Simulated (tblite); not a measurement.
# IPEA1-xTB run of CH4ISn (SMILES [CH3][SnH][I])

Aim: the vertical ionisation energy of CH4ISn at IPEA1-xTB, from 2 runs. 

The calculation is run with tblite 0.8.0.

18 further runs of the same task are left out: 18 set aside as unsound or not needed.

## Step 1: Starting point

The species is CH4ISn (7 atoms), meant as a doublet with charge 0. As SMILES, `[CH3][SnH][I]`. Geometry: relaxed at PBE0-D4/def2-TZVP.

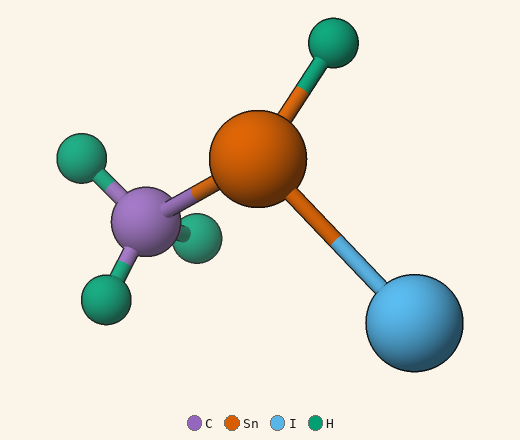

The structure, seen from a chosen angle (carbon purple, tin orange, iodine blue, hydrogen teal).

## Step 2: Energy and forces at IPEA1-xTB

calc.py

```python
import json
import numpy as np
from tblite.interface import Calculator

symbols = ["C", "Sn", "I", "H", "H", "H", "H"]
numbers = np.array([6, 50, 53, 1, 1, 1, 1])
positions = np.array([  # bohr
    [-1.415972, 1.281612, -0.215429],
    [2.298096, -0.241507, 0.490951],
    [1.564126, -4.651561, 2.976130],
    [-1.249676, 3.052097, -1.254778],
    [-2.379732, 1.598708, 1.573386],
    [-2.456833, -0.099778, -1.337359],
    [3.755453, -1.067884, -2.319261],
])

xtb = Calculator("IPEA1-xTB", numbers, positions, charge=0, uhf=1)
xtb.set("verbosity", 0)
xtb.set("accuracy", 0.1)
xtb.add("spin-polarization", 1.0)
result = xtb.singlepoint()

print(f"Energy: {result.get('energy') * 627.5095:.8f} kcal/mol")
eps = np.atleast_2d(result.get("orbital-energies")) * 27.211386
occ = np.atleast_2d(result.get("orbital-occupations"))
filled = occ.sum(axis=0) if eps.shape[0] == 1 else occ[0]
homo = np.nonzero(filled > 0.5)[0].max()
print(f"HOMO {eps[0, homo]:.4f} eV")
if homo + 1 < eps.shape[1]:
    print(f"LUMO {eps[0, homo + 1]:.4f} eV, gap {eps[0, homo + 1] - eps[0, homo]:.4f} eV")
mu = result.get("dipole") * 2.541746
print(f"|mu|: {np.linalg.norm(mu):.4f} D, components " + " ".join(f"{c:.4f}" for c in mu))
q = result.get("charges")
g = result.get("gradient")
print("atom     charge      dE/dx        dE/dy        dE/dz   (Eh/bohr)")
for i, s in enumerate(symbols):
    print(f"{s:<2}{i + 1:<3} {q[i]:9.4f} {g[i, 0]:12.7f} {g[i, 1]:12.7f} {g[i, 2]:12.7f}")
print(f"gradient norm {np.linalg.norm(g):.6f} Eh/bohr")
out = {k: np.asarray(result.get(k)).tolist() for k in ("energy", "gradient", "charges", "dipole", "orbital-energies", "orbital-occupations")}
out.update(symbols=symbols, positions=(positions * 0.529177210903).tolist())
json.dump(out, open("results.json", "w"))
```

Launch:

```console
$ python calc.py
```

Log:

```text
Energy: -6944.50508022 kcal/mol
HOMO -9.7022 eV
LUMO -5.4064 eV, gap 4.2959 eV
|mu|: 2.8766 D, components -1.1130 2.3927 -1.1451
atom     charge      dE/dx        dE/dy        dE/dz   (Eh/bohr)
C 1     -0.0877    0.0093747   -0.0052703    0.0045081
Sn2     -0.0037   -0.0303736    0.0006038    0.0012713
I 3      0.0112    0.0020574    0.0045987    0.0005123
H 4      0.0355    0.0051666    0.0008153   -0.0010388
H 5      0.0344    0.0030286   -0.0015974    0.0011838
H 6      0.0491    0.0025553    0.0001013    0.0010606
H 7     -0.0386    0.0081911    0.0007487   -0.0074973
gradient norm 0.035486 Eh/bohr
```

Wall time 0.21 s (1 thread of Intel Xeon at 2.70GHz, shared host).

## Step 3: The singlet cation at the same level

xtb_job.py

```python
# IPEA1-xTB energy and gradient with ASE
import json
import numpy as np
from ase import Atoms
from ase.units import Bohr
from tblite.ase import TBLite
from ase.units import Debye

mol = Atoms(["C", "Sn", "I", "H", "H", "H", "H"], positions=Bohr * np.array([
    [-1.415972, 1.281612, -0.215429],
    [2.298096, -0.241507, 0.490951],
    [1.564126, -4.651561, 2.976130],
    [-1.249676, 3.052097, -1.254778],
    [-2.379732, 1.598708, 1.573386],
    [-2.456833, -0.099778, -1.337359],
    [3.755453, -1.067884, -2.319261],
]))
start = mol.get_positions()

mol.calc = TBLite(
    method="IPEA1-xTB",
    charge=1,
    accuracy=0.1,
    spin_polarization=1.0,
    verbosity=0,
)
print(f"Potential energy: {mol.get_potential_energy():.6f} eV")
print(f"Dipole: {np.linalg.norm(mol.get_dipole_moment()) / Debye:.4f} D")
for a, q in zip(mol, mol.get_charges()):
    print(f"{a.symbol}{a.index + 1} {q:+.4f}")
print("Forces (eV/angstrom):")
for a, F in zip(mol, mol.get_forces()):
    print(f"{a.symbol:<2} {F[0]:11.6f} {F[1]:11.6f} {F[2]:11.6f}")
json.dump(dict(energy=mol.get_potential_energy(), forces=mol.get_forces().tolist(), dipole=mol.get_dipole_moment().tolist(), charges=mol.get_charges().tolist(),
               symbols=mol.get_chemical_symbols(), start=start.tolist(), final=mol.positions.tolist()), open("results.json", "w"))
```

Launch:

```console
$ python xtb_job.py
```

Log:

```text
Potential energy: -288.999596 eV
Dipole: 3.4024 D
C1 -0.0212
Sn2 +0.3297
I3 +0.2104
H4 +0.1142
H5 +0.1140
H6 +0.1287
H7 +0.1242
Forces (eV/angstrom):
C    -0.182164    1.152688    0.472412
Sn   -0.543464   -1.938877   -1.786633
I     0.345626    0.581214   -0.013724
H    -0.120368   -0.050818    0.064575
H    -0.133695    0.072822   -0.009526
H     0.518748   -0.343758    0.023421
H     0.115318    0.526730    1.249475
```

Wall time 0.24 s (1 thread of Intel Xeon at 2.70GHz, shared host).

## Step 4: Results

Level: IPEA1-xTB.

| quantity | value |
| --- | --- |
| doublet CH4ISn: total energy | -11.06677 Eh |
| doublet CH4ISn: dipole moment | 2.88 D |
| doublet CH4ISn: HOMO energy (as the program lists it) | -9.70 eV |
| doublet CH4ISn: LUMO energy (as the program lists it) | -5.41 eV |
| doublet CH4ISn: largest force on an atom | 1.564 eV/Å |
| singlet cation: total energy | -10.62054 Eh |
| singlet cation: largest force on an atom | 2.692 eV/Å |
| vertical ionisation energy (to the singlet cation) | 12.143 eV |

Removing an electron at fixed nuclei costs 12.14 eV (280 kcal/mol). The largest force (doublet CH4ISn) is 1.56 eV/Å: the shape isn't a stationary point for this species at this level. Only the singlet of the ionised species was computed; a triplet could lie lower. No empirical shift is applied, and without it xTB methods put this difference several eV too high. Mulliken charges (doublet CH4ISn) run from -0.09 on C1 to +0.05 on H6. Mulliken charges (singlet cation) run from -0.02 on C1 to +0.33 on Sn2.
